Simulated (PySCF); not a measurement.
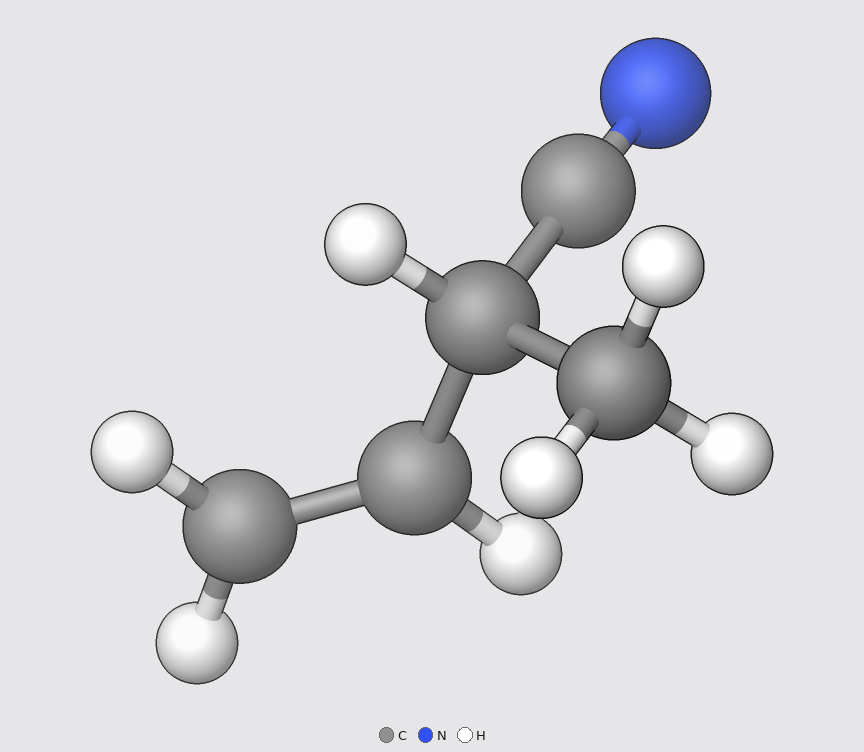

Computed geometry: GFN2-xTB optimisation. No frequency run is at hand to confirm it as a minimum. Method: PBE0/pcSseg-1, gas phase (PySCF 2.14.0).

What does the calculation give?

The species is C5H7N (`C=C[C@@H](C)C#N`).
- dipole moment: 4.01 D
- HOMO energy (Kohn–Sham orbital): −8.22 eV
- LUMO energy (Kohn–Sham orbital): −0.35 eV
- HOMO–LUMO gap: 7.87 eV

The PBE0/pcSseg-1 NMR shielding run behind this (13 atoms in its input) needed 11 s (wall time) on one thread (processor not recorded).
